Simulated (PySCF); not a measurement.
**C4H6N2S (SMILES Cc1nnc(C)s1): density, localisation and related maps**

Input

```
{"job": {"kind": "nmr", "xc": "PBE0", "basis": "pcSseg-1"}, "charge": 0, "multiplicity": 1}
C     -2.682729     0.016027     0.403755
C     -1.204996    -0.070587     0.070586
N     -0.687415     0.189581    -1.052364
N      0.641640     0.212320    -1.099000
C      1.209629     0.058438     0.018730
C      2.688109     0.042696     0.381106
S      0.025678    -0.216728     1.378301
H     -3.119944    -0.813806     1.060768
H     -2.930312     0.881587     1.029475
H     -3.142473     0.142252    -0.538805
H      2.790316    -1.112598     0.499625
H      3.323648     0.504387    -0.423268
H      2.781204     0.523612     1.462611
```

Command:

```sh
OMP_NUM_THREADS=1 python probes_run.py task.json out
```

Geometry: GFN2-xTB, normal-mode sample at 300 K.

Computed with PySCF, PBE0/pcSseg-1, SCF density, gas phase, non-relativistic.

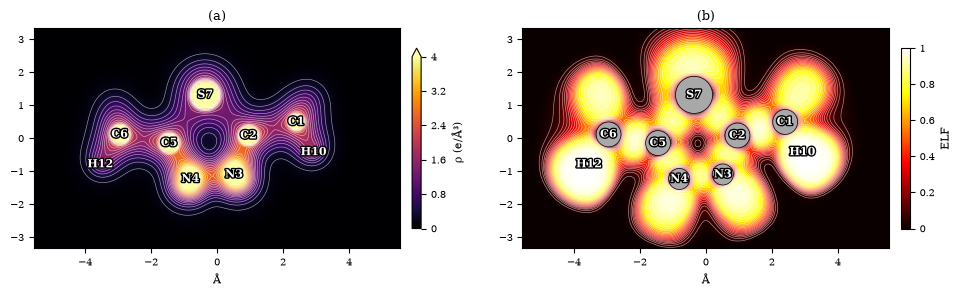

Figure 1. (a) electron density; (b) electron localisation function on the plane of atoms N4, C5 and S7. Grey discs cover the atomic cores in the ELF map.

### Interpret the plot.

- The section cuts through C, N, S and H sites.
- C–N (1.26 Å): ρ is about 2.8 e/Å³ halfway; the ELF peaks at about 0.90 between the atoms (a multiple bond).
- N–N (1.33 Å): the density is about 2.6 e/Å³ at the midpoint; the ELF peaks at about 0.90 between the atoms; localised, covalent bonding.
- C–C (1.52 Å): the density is about 1.6 e/Å³ at the midpoint; the ELF peaks at about 0.95 between the atoms, as expected for a covalent bond.
- C–S (1.80 Å): ρ is about 1.3 e/Å³ halfway; the ELF peaks at about 0.90 between the atoms; a covalent bond.
- C–H (1.06 Å): ρ at the midpoint is about 2.1 e/Å³; the ELF climbs to about 1 towards the hydrogen, as it does in any bond to H (a covalent bond by its length).
- The ELF also peaks beside N4, N3 and S7, away from the bonds: lone-pair regions.

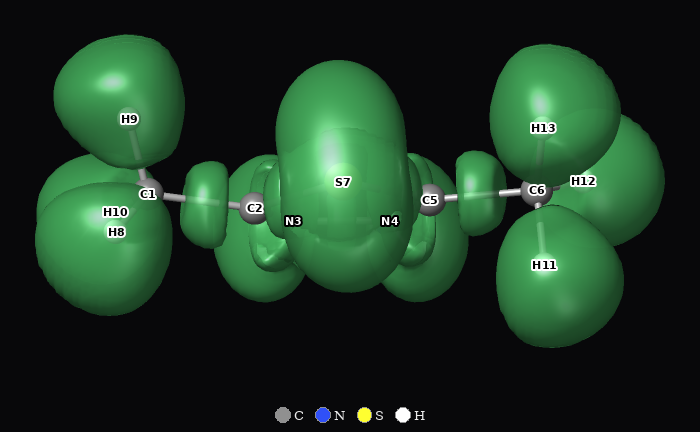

Figure 2. Isosurface of the electron localisation function at 0.75 (green), seen from one side. Core shells and regions of very low density are left out.

### Describe the localisation domains.

The surface consists of two regions between bonded C–C atoms (shared pairs), one region between bonded N–N atoms (shared pairs), six regions around hydrogen nuclei, two regions on N in which the atom's valence shell and bonds are merged and one region on S in which the atom's valence shell and bonds are merged.

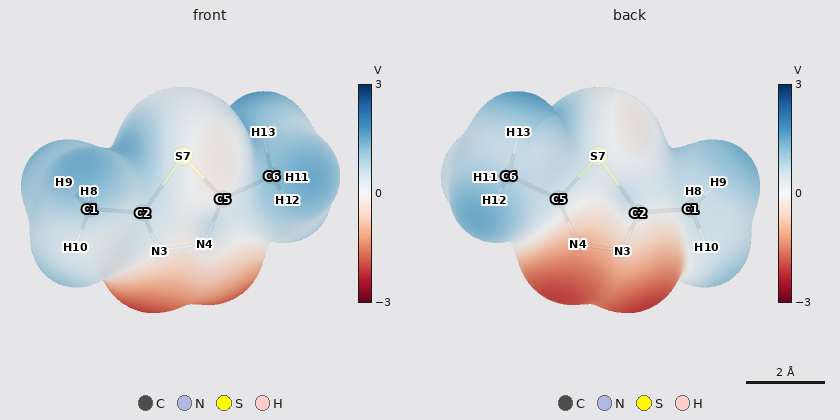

Figure 3. The electrostatic potential painted on the density surface at 0.004 e/bohr³, seen from the front and from behind; red is negative and blue positive.

### Describe the electrostatic potential map.

The most negative region (about −2.1 V, or −48 kcal/mol for a unit charge) lies over N3 and N4, the most positive (about +1.6 V, or +37 kcal/mol for a unit charge) over H13.

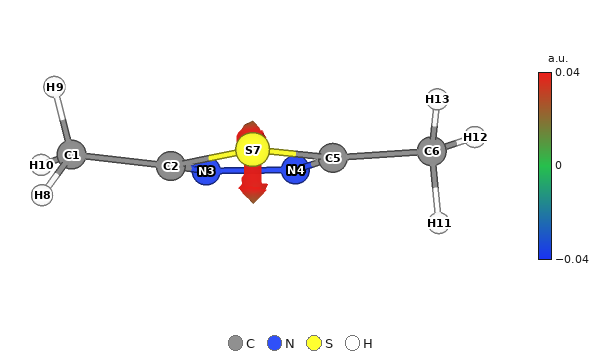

Figure 4. Non-covalent interaction (NCI) plot: the surface where the reduced density gradient is 0.6, for densities under 0.05 a.u., coloured by sign(λ₂)ρ; seen from one side.

### Which non-covalent interactions does the plot reveal?

Inside the ring or cage of C2, N3, N4, C5 and S7: steric crowding (red).

Timing: the PBE0/pcSseg-1 NMR shielding run behind this (13 atoms in its input) took 37 s of wall time on one thread of Arm Neoverse N1, with a peak memory of 0.72 GiB. The host was shared with other jobs, which can slow a run.
